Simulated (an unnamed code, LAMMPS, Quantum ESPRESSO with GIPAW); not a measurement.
# Separating shift and quadrupolar coupling in 11B MQMAS of a model borophosphate glass

The model is a borophosphate glass of 36 atoms, P6B6O24, relaxed by DFT; shifts by GIPAW (PBE, against BF3·OEt2), field gradients by PAW. The triple-quantum MAS spectrum is simulated at 20 T (273.3 MHz, spin 3/2), sheared, with both axes in ppm so that δ_F1 = δ_iso − (10/17) δ_QIS and the centre of gravity δ_F2 = δ_iso + δ_QIS.

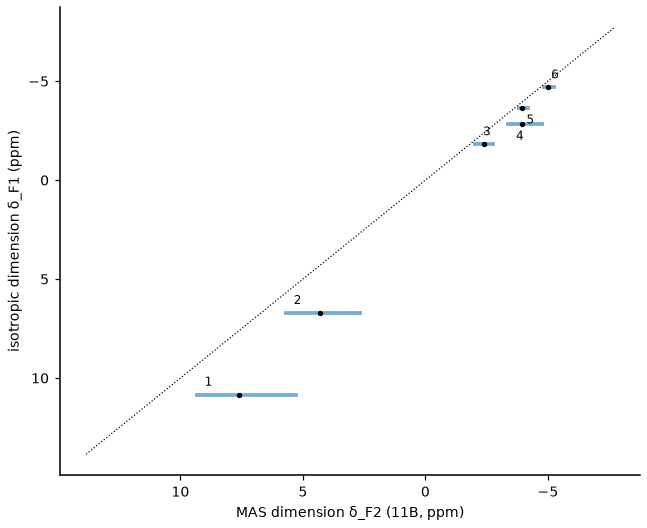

Each bar is the ridge of one atom, or of like atoms, drawn over its width; the dot is its centre of gravity, and the dotted line is δ_F1 = δ_F2.

| ridge | atoms | δ_F1 (ppm) | δ_F2 (ppm) |
| --- | --- | --- | --- |
| 1 | 1 | 10.85 | 7.60 |
| 2 | 1 | 6.71 | 4.29 |
| 3 | 1 | -1.81 | -2.38 |
| 4 | 1 | -2.82 | -3.94 |
| 5 | 1 | -3.64 | -3.96 |
| 6 | 1 | -4.69 | -5.02 |

**Question.** Find δ_iso and P_Q for each ridge.

δ_iso = (17 δ_F1 + 10 δ_F2) / 27 and δ_QIS = (17/27)(δ_F2 − δ_F1) = −25000 (P_Q/ν0)² ppm, with P_Q = |C_Q| (1 + η²/3)^½.

| ridge | δ_iso (ppm) | P_Q (MHz) | surroundings in the model | mean bond (Å) | bridge angle (°) |
| --- | --- | --- | --- | --- | --- |
| 1 | 9.6 | 2.47 | B[3] | 1.383 | 134 |
| 2 | 5.8 | 2.14 | B[3] | 1.381 | 142 |
| 3 | -2.0 | 1.04 | B[4] | 1.490 | 136 |
| 4 | -3.2 | 1.45 | B[4] | 1.480 | 133 |
| 5 | -3.8 | 0.77 | B[4] | 1.480 | 137 |
| 6 | -4.8 | 0.79 | B[4] | 1.478 | 143 |

The last columns come from the model and can't be read from the spectrum alone. By surroundings the 11B shifts are B[3]: 5.8 to 9.6; B[4]: -4.8 to -2.0 ppm. The shares of structural units belong to this one small cell, cooled at 20 K/ps, and are not those of a real glass; strain and the lack of motion tend to raise C_Q of tetrahedral and modifier sites. The response used a single k-point, (¼, ¼, ¼). In tests on three oxide cells of about 25 atoms that left errors of 1 to 3.5 ppm on Si and Al, under 1 ppm on B, Li and H and 5 to 12 ppm on O (r.m.s., against a shifted 2×2×2 mesh); other nuclei were not tested. Spans missed by up to 10 ppm on Si and Al and by tens of ppm on O, so none are given for anions. The reference line of 11B has a scatter of 0.19 ppm.

Measured cost of this study's runs, whether or not they are used above (PBE, BPO4, 36 atoms), on shared hosts:

| program | run | k-mesh | cutoff | hardware | wall time |
| --- | --- | --- | --- | --- | --- |
| unnamed code | SCF and fields at the nuclei | 2×2×2 | 420 eV | 4 threads of Arm Neoverse V1 | 15 s |

Each time is that of one step. Some steps read the files of earlier runs, which need not all be listed here.

[Hosts, paths, dates, database ids (printed as entryN), source tags and the programs' standing remarks are cut or masked in the printed files.]

[Where a shifted k mesh is named, it is that of the shielding runs; field gradients and relaxations by the unnamed code can have run on the unshifted mesh.]

[This study's Quantum ESPRESSO runs used a patched development version (8.0dev).]
